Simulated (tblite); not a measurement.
Run report: C5H8BF2N, saddle-point search

C5H8BF2N, SMILES FB(F)[C@H]1CCC=NC1, computed with GFN2-xTB saddle search (eigenvector following) and harmonic vibrations, gas phase (tblite 0.8.0).

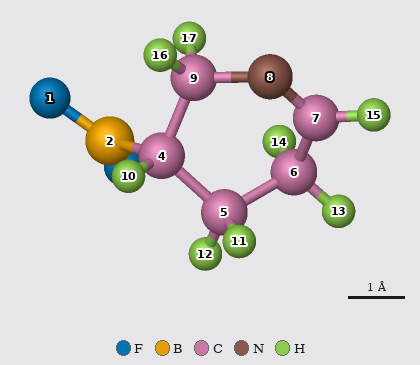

The input geometry (ball-and-stick view, seen at a tilt; atoms are numbered from 1 in the order of the input). Bond lengths as drawn: B–C 1.58 Å, B–F 1.32 Å, C–C 1.50 to 1.57 Å, C–H 1.08 to 1.10 Å and C–N 1.26 to 1.43 Å.

## Input file
```
{"job": {"xc": "GFN2-xTB", "basis": "xTB", "kind": "saddle"}, "charge": 0, "multiplicity": 1}
F      3.132166    -0.004170     0.645310
B      1.977480    -0.604099     0.431177
F      1.803386    -1.691194     1.157923
C      0.876793    -0.012522    -0.538649
C     -0.337846    -0.941132    -0.722748
C     -1.396194    -0.643012     0.345402
C     -1.778976     0.790455     0.160716
N     -0.936539     1.707272    -0.016833
C      0.454451     1.383826     0.051933
H      1.306009     0.186417    -1.524512
H     -0.786283    -0.779138    -1.705467
H     -0.023783    -1.983688    -0.662690
H     -2.253217    -1.308231     0.253864
H     -0.952026    -0.775864     1.336494
H     -2.824305     1.069712     0.130498
H      1.004879     2.178349    -0.455013
H      0.734005     1.427019     1.112595
```

The first line tells a small driver script what to run in tblite; the rest is the geometry in Å.

Launched with:
```bash
OMP_NUM_THREADS=1 python <driver script> task.json out
```

## Output
```
step      E/eV     max force
  0    -775.17969   0.0258
  1    -775.18121   0.1079
  2    -775.18099   0.0366
  3    -775.18182   0.0173
  4    -775.18200   0.0670
  5    -775.18208   0.0122
  6    -775.18214   0.0124
  7    -775.18198   0.0419
  8    -775.18213   0.0101
  9    -775.18205   0.0164
 10    -775.18194   0.0208
 11    -775.18184   0.0158
 12    -775.18164   0.0279
 13    -775.18133   0.0224
 14    -775.18108   0.0636
 15    -775.18124   0.0185
 16    -775.18115   0.0032
lowest wavenumbers (cm-1): -40.9 29.4 121.0 160.7 217.6 320.2
```

## Trajectory as extended XYZ (Å, eV, eV/Å), 12 frames, from step=0 to step=16
```
17
Properties=species:S:1:pos:R:3:forces:R:3 step=0 energy=-775.17969
F     3.1322   -0.0042    0.6453    0.0210  -0.0090  -0.0120
B     1.9775   -0.6041    0.4312   -0.0010  -0.0070  -0.0010
F     1.8034   -1.6912    1.1579    0.0110  -0.0010   0.0080
C     0.8768   -0.0125   -0.5386    0.0030  -0.0010   0.0120
C    -0.3378   -0.9411   -0.7227    0.0000   0.0010   0.0040
C    -1.3962   -0.6430    0.3454   -0.0090   0.0020  -0.0020
C    -1.7790    0.7905    0.1607   -0.0110  -0.0030   0.0050
N    -0.9365    1.7073   -0.0168    0.0040   0.0110  -0.0010
C     0.4545    1.3838    0.0519   -0.0020   0.0050  -0.0070
H     1.3060    0.1864   -1.5245    0.0090  -0.0110   0.0090
H    -0.7863   -0.7791   -1.7055    0.0050   0.0100   0.0060
H    -0.0238   -1.9837   -0.6627    0.0010   0.0000   0.0050
H    -2.2532   -1.3082    0.2539   -0.0080   0.0050  -0.0170
H    -0.9520   -0.7759    1.3365   -0.0080  -0.0230  -0.0040
H    -2.8243    1.0697    0.1305   -0.0090  -0.0050   0.0080
H     1.0049    2.1783   -0.4550   -0.0080   0.0110  -0.0080
H     0.7340    1.4270    1.1126    0.0030   0.0160  -0.0060
17
Properties=species:S:1:pos:R:3:forces:R:3 step=1 energy=-775.18121
F     3.1782   -0.0279    0.5597   -0.0870  -0.0630  -0.0100
B     1.9945   -0.5982    0.4178    0.0620  -0.0090   0.0360
F     1.8139   -1.6495    1.1965    0.0300   0.0620  -0.0320
C     0.8760   -0.0114   -0.5342    0.0110   0.0030   0.0090
C    -0.3359   -0.9456   -0.7137   -0.0020  -0.0020   0.0030
C    -1.4092   -0.6412    0.3380   -0.0040  -0.0020  -0.0010
C    -1.7842    0.7939    0.1513   -0.0030   0.0010   0.0030
N    -0.9365    1.7083   -0.0141    0.0030   0.0020   0.0010
C     0.4524    1.3789    0.0704   -0.0010   0.0050  -0.0020
H     1.2936    0.1976   -1.5229    0.0040  -0.0070   0.0080
H    -0.7748   -0.7972   -1.7029    0.0050   0.0060   0.0070
H    -0.0200   -1.9867   -0.6373   -0.0020   0.0040   0.0010
H    -2.2681   -1.3018    0.2295    0.0000   0.0050  -0.0090
H    -0.9827   -0.7799    1.3362   -0.0060  -0.0120  -0.0080
H    -2.8284    1.0764    0.1101   -0.0020  -0.0030   0.0060
H     1.0130    2.1773   -0.4196   -0.0090   0.0020  -0.0030
H     0.7183    1.4068    1.1353    0.0000   0.0090  -0.0110
17
Properties=species:S:1:pos:R:3:forces:R:3 step=2 energy=-775.18099
F     3.1514   -0.0157    0.6122    0.0350   0.0070  -0.0080
B     1.9860   -0.6033    0.4266   -0.0150   0.0000  -0.0090
F     1.8140   -1.6805    1.1676    0.0000  -0.0170   0.0180
C     0.8769   -0.0116   -0.5335    0.0000  -0.0020   0.0070
C    -0.3366   -0.9424   -0.7172    0.0000   0.0020   0.0030
C    -1.4031   -0.6423    0.3421   -0.0060   0.0010  -0.0020
C    -1.7820    0.7921    0.1576   -0.0070  -0.0030   0.0040
N    -0.9377    1.7081   -0.0154    0.0020   0.0080   0.0010
C     0.4529    1.3837    0.0582   -0.0020   0.0020  -0.0050
H     1.3030    0.1892   -1.5204    0.0070  -0.0070   0.0050
H    -0.7795   -0.7855   -1.7031    0.0030   0.0070   0.0020
H    -0.0219   -1.9844   -0.6502    0.0010  -0.0010   0.0030
H    -2.2611   -1.3049    0.2403   -0.0060   0.0030  -0.0120
H    -0.9689   -0.7797    1.3370   -0.0060  -0.0160  -0.0030
H    -2.8270    1.0727    0.1240   -0.0060  -0.0030   0.0070
H     1.0049    2.1791   -0.4457   -0.0040   0.0090  -0.0080
H     0.7287    1.4255    1.1198    0.0040   0.0110  -0.0030
17
Properties=species:S:1:pos:R:3:forces:R:3 step=4 energy=-775.18200
F     3.1941   -0.0382    0.5292   -0.0550  -0.0380  -0.0040
B     2.0035   -0.5975    0.4136    0.0350  -0.0060   0.0250
F     1.8285   -1.6409    1.2031    0.0160   0.0420  -0.0210
C     0.8763   -0.0105   -0.5282    0.0060   0.0020   0.0030
C    -0.3343   -0.9472   -0.7073   -0.0010  -0.0020   0.0000
C    -1.4172   -0.6408    0.3336    0.0000  -0.0020  -0.0010
C    -1.7871    0.7960    0.1496    0.0010   0.0010   0.0020
N    -0.9374    1.7094   -0.0108    0.0010  -0.0010   0.0020
C     0.4513    1.3794    0.0757    0.0000   0.0030  -0.0010
H     1.2909    0.1994   -1.5181    0.0020  -0.0030   0.0040
H    -0.7664   -0.8052   -1.7003    0.0030   0.0030   0.0030
H    -0.0176   -1.9875   -0.6225   -0.0010   0.0030  -0.0020
H    -2.2775   -1.2974    0.2116    0.0010   0.0010  -0.0040
H    -1.0036   -0.7863    1.3360   -0.0020  -0.0060  -0.0040
H    -2.8308    1.0808    0.1075    0.0000  -0.0010   0.0040
H     1.0118    2.1781   -0.4139   -0.0050   0.0000  -0.0030
H     0.7155    1.4084    1.1409    0.0010   0.0050  -0.0070
17
Properties=species:S:1:pos:R:3:forces:R:3 step=5 energy=-775.18208
F     3.1803   -0.0304    0.5589    0.0030  -0.0040  -0.0050
B     1.9989   -0.6004    0.4191    0.0010   0.0050  -0.0010
F     1.8293   -1.6595    1.1866   -0.0020  -0.0050   0.0110
C     0.8768   -0.0108   -0.5272    0.0020   0.0000   0.0030
C    -0.3347   -0.9455   -0.7091   -0.0010   0.0000   0.0010
C    -1.4144   -0.6416    0.3356   -0.0020  -0.0030   0.0000
C    -1.7860    0.7950    0.1536   -0.0020  -0.0020   0.0030
N    -0.9381    1.7093   -0.0109    0.0000   0.0010   0.0010
C     0.4516    1.3824    0.0686   -0.0010   0.0010  -0.0030
H     1.2967    0.1941   -1.5159    0.0040  -0.0030   0.0020
H    -0.7686   -0.7984   -1.7005    0.0020   0.0030   0.0020
H    -0.0187   -1.9862   -0.6296    0.0000   0.0010  -0.0010
H    -2.2746   -1.2990    0.2163    0.0020   0.0030  -0.0050
H    -0.9972   -0.7874    1.3366   -0.0040  -0.0070  -0.0060
H    -2.8301    1.0790    0.1164   -0.0020  -0.0010   0.0050
H     1.0066    2.1792   -0.4301   -0.0020   0.0040  -0.0060
H     0.7223    1.4204    1.1316    0.0030   0.0060  -0.0010
17
Properties=species:S:1:pos:R:3:forces:R:3 step=7 energy=-775.18198
F     3.2102   -0.0499    0.4926   -0.0350  -0.0230   0.0000
B     2.0112   -0.5951    0.4061    0.0220  -0.0040   0.0160
F     1.8371   -1.6235    1.2149    0.0070   0.0270  -0.0130
C     0.8757   -0.0095   -0.5263    0.0040   0.0020   0.0010
C    -0.3333   -0.9495   -0.7023   -0.0010  -0.0010  -0.0010
C    -1.4225   -0.6390    0.3309    0.0000  -0.0010  -0.0010
C    -1.7893    0.7980    0.1437    0.0010   0.0000   0.0020
N    -0.9373    1.7103   -0.0110    0.0020  -0.0010   0.0020
C     0.4500    1.3769    0.0848    0.0010   0.0030   0.0010
H     1.2839    0.2055   -1.5177    0.0010  -0.0010   0.0030
H    -0.7610   -0.8153   -1.6982    0.0010   0.0020   0.0020
H    -0.0156   -1.9887   -0.6087   -0.0010   0.0020  -0.0020
H    -2.2829   -1.2943    0.2030    0.0010   0.0000  -0.0020
H    -1.0163   -0.7848    1.3362   -0.0010  -0.0030  -0.0030
H    -2.8324    1.0840    0.0951    0.0010  -0.0010   0.0030
H     1.0164    2.1775   -0.3952   -0.0050  -0.0030  -0.0010
H     0.7062    1.3973    1.1522    0.0010   0.0030  -0.0080
17
Properties=species:S:1:pos:R:3:forces:R:3 step=8 energy=-775.18213
F     3.2001   -0.0429    0.5160   -0.0070  -0.0070  -0.0020
B     2.0076   -0.5973    0.4114    0.0040   0.0010   0.0040
F     1.8370   -1.6380    1.2040   -0.0020   0.0060   0.0030
C     0.8763   -0.0100   -0.5252    0.0010   0.0000   0.0010
C    -0.3335   -0.9481   -0.7040    0.0000   0.0000  -0.0010
C    -1.4209   -0.6403    0.3316    0.0000  -0.0020   0.0000
C    -1.7884    0.7971    0.1484    0.0000  -0.0010   0.0020
N    -0.9378    1.7101   -0.0095    0.0000   0.0000   0.0010
C     0.4506    1.3796    0.0784    0.0000   0.0010  -0.0010
H     1.2894    0.2004   -1.5156    0.0020  -0.0010   0.0010
H    -0.7622   -0.8096   -1.6988    0.0010   0.0020   0.0000
H    -0.0164   -1.9878   -0.6148    0.0000   0.0010  -0.0030
H    -2.2817   -1.2953    0.2037    0.0010   0.0000  -0.0020
H    -1.0134   -0.7885    1.3361    0.0000  -0.0030  -0.0030
H    -2.8318    1.0830    0.1056    0.0000  -0.0010   0.0040
H     1.0113    2.1784   -0.4110   -0.0020   0.0010  -0.0030
H     0.7139    1.4090    1.1436    0.0020   0.0030  -0.0020
17
Properties=species:S:1:pos:R:3:forces:R:3 step=10 energy=-775.18194
F     3.2182   -0.0571    0.4725   -0.0170  -0.0120   0.0000
B     2.0148   -0.5936    0.4021    0.0100  -0.0030   0.0090
F     1.8403   -1.6119    1.2229    0.0020   0.0150  -0.0050
C     0.8754   -0.0089   -0.5260    0.0020   0.0010   0.0000
C    -0.3327   -0.9507   -0.7001    0.0000   0.0000  -0.0010
C    -1.4248   -0.6381    0.3294    0.0000  -0.0010   0.0000
C    -1.7903    0.7990    0.1405    0.0010   0.0000   0.0010
N    -0.9371    1.7107   -0.0111    0.0010  -0.0010   0.0010
C     0.4494    1.3752    0.0898    0.0010   0.0020   0.0000
H     1.2799    0.2093   -1.5181    0.0010  -0.0010   0.0020
H    -0.7585   -0.8206   -1.6973    0.0000   0.0020   0.0000
H    -0.0145   -1.9892   -0.6021    0.0000   0.0010  -0.0020
H    -2.2853   -1.2929    0.1991    0.0010   0.0000  -0.0010
H    -1.0220   -0.7837    1.3361    0.0010  -0.0020  -0.0010
H    -2.8330    1.0856    0.0883    0.0010  -0.0010   0.0030
H     1.0191    2.1768   -0.3844   -0.0030  -0.0020  -0.0010
H     0.7011    1.3902    1.1584    0.0010   0.0020  -0.0050
17
Properties=species:S:1:pos:R:3:forces:R:3 step=11 energy=-775.18184
F     3.2267   -0.0649    0.4508   -0.0130  -0.0090   0.0010
B     2.0183   -0.5918    0.3972    0.0070  -0.0020   0.0070
F     1.8421   -1.5983    1.2320    0.0020   0.0120  -0.0040
C     0.8749   -0.0082   -0.5265    0.0010   0.0010   0.0000
C    -0.3323   -0.9519   -0.6982    0.0000   0.0000  -0.0010
C    -1.4265   -0.6369    0.3285    0.0000  -0.0010   0.0000
C    -1.7911    0.7999    0.1363    0.0000   0.0000   0.0010
N    -0.9366    1.7110   -0.0122    0.0010  -0.0010   0.0010
C     0.4487    1.3728    0.0957    0.0010   0.0010   0.0000
H     1.2749    0.2141   -1.5194    0.0010  -0.0010   0.0010
H    -0.7568   -0.8261   -1.6965    0.0000   0.0020   0.0000
H    -0.0136   -1.9898   -0.5957    0.0000   0.0010  -0.0020
H    -2.2867   -1.2919    0.1976    0.0000   0.0000  -0.0010
H    -1.0256   -0.7806    1.3362    0.0010  -0.0020  -0.0010
H    -2.8335    1.0867    0.0788    0.0010  -0.0010   0.0020
H     1.0231    2.1758   -0.3703   -0.0030  -0.0020  -0.0010
H     0.6941    1.3800    1.1659    0.0010   0.0020  -0.0040
17
Properties=species:S:1:pos:R:3:forces:R:3 step=13 energy=-775.18133
F     3.2463   -0.0730    0.3977    0.0110   0.0070  -0.0030
B     2.0323   -0.5873    0.3783   -0.0090   0.0090  -0.0100
F     1.8640   -1.5776    1.2326   -0.0070  -0.0160   0.0140
C     0.8725   -0.0066   -0.5266    0.0020   0.0020  -0.0010
C    -0.3315   -0.9573   -0.6879    0.0000  -0.0010  -0.0010
C    -1.4333   -0.6298    0.3274    0.0010   0.0000  -0.0010
C    -1.7943    0.8054    0.1186    0.0010   0.0000   0.0000
N    -0.9347    1.7137   -0.0201    0.0060  -0.0010   0.0020
C     0.4462    1.3648    0.1152    0.0010   0.0040   0.0030
H     1.2558    0.2288   -1.5231   -0.0010  -0.0010   0.0050
H    -0.7510   -0.8498   -1.6905    0.0020   0.0000   0.0040
H    -0.0110   -1.9927   -0.5663   -0.0020   0.0050  -0.0010
H    -2.2929   -1.2857    0.1967    0.0000   0.0000   0.0000
H    -1.0394   -0.7635    1.3393    0.0000   0.0000  -0.0030
H    -2.8351    1.0932    0.0404    0.0050  -0.0020   0.0010
H     1.0383    2.1713   -0.3224   -0.0080  -0.0080   0.0040
H     0.6679    1.3462    1.1908   -0.0020   0.0010  -0.0130
17
Properties=species:S:1:pos:R:3:forces:R:3 step=14 energy=-775.18108
F     3.2626   -0.0856    0.3542   -0.0560  -0.0290   0.0080
B     2.0401   -0.5838    0.3677    0.0350  -0.0070   0.0200
F     1.8713   -1.5542    1.2469    0.0150   0.0360  -0.0300
C     0.8713   -0.0053   -0.5266    0.0050   0.0040   0.0010
C    -0.3306   -0.9601   -0.6829    0.0000  -0.0020  -0.0010
C    -1.4377   -0.6269    0.3250    0.0010  -0.0010  -0.0010
C    -1.7958    0.8079    0.1096    0.0020   0.0030   0.0000
N    -0.9333    1.7147   -0.0218    0.0030  -0.0030   0.0020
C     0.4447    1.3598    0.1276    0.0020   0.0030   0.0030
H     1.2450    0.2385   -1.5246   -0.0010  -0.0010   0.0050
H    -0.7464   -0.8628   -1.6879    0.0020   0.0000   0.0030
H    -0.0089   -1.9939   -0.5507   -0.0010   0.0040  -0.0010
H    -2.2970   -1.2826    0.1922    0.0000   0.0000   0.0000
H    -1.0491   -0.7569    1.3395    0.0000   0.0000  -0.0010
H    -2.8354    1.0966    0.0204    0.0040  -0.0010   0.0010
H     1.0456    2.1684   -0.2938   -0.0070  -0.0070   0.0030
H     0.6538    1.3262    1.2053   -0.0020   0.0010  -0.0120
17
Properties=species:S:1:pos:R:3:forces:R:3 step=16 energy=-775.18115
F     3.2580   -0.0695    0.3635   -0.0010  -0.0010   0.0000
B     2.0438   -0.5843    0.3629    0.0000   0.0000   0.0000
F     1.8875   -1.5735    1.2216    0.0000   0.0010  -0.0010
C     0.8703   -0.0057   -0.5253    0.0010   0.0000   0.0000
C    -0.3309   -0.9621   -0.6779    0.0000   0.0000   0.0000
C    -1.4399   -0.6235    0.3262    0.0000   0.0000   0.0000
C    -1.7962    0.8108    0.1047    0.0000   0.0000   0.0000
N    -0.9323    1.7163   -0.0259    0.0020  -0.0010   0.0010
C     0.4444    1.3587    0.1297    0.0000   0.0010   0.0010
H     1.2402    0.2391   -1.5245    0.0000   0.0000   0.0010
H    -0.7451   -0.8712   -1.6841    0.0000   0.0000   0.0010
H    -0.0091   -1.9948   -0.5388    0.0000   0.0020   0.0000
H    -2.2994   -1.2791    0.1943    0.0000   0.0000   0.0000
H    -1.0536   -0.7497    1.3420    0.0000   0.0000  -0.0010
H    -2.8351    1.1000    0.0107    0.0010   0.0000   0.0000
H     1.0489    2.1665   -0.2872   -0.0020  -0.0020   0.0010
H     0.6484    1.3220    1.2081    0.0000   0.0010  -0.0030
```

## Summary

| quantity | value |
| --- | --- |
| outcome | converged |
| total energy | −775.1811 eV |
| point group | C1 |
| hardware | 1 CPU thread, shared host |
| wall time | 18 s |
| peak memory | 0.2 GiB |

Hardware used: one thread of Intel Xeon at 2.5 GHz. The machine was shared with other jobs.
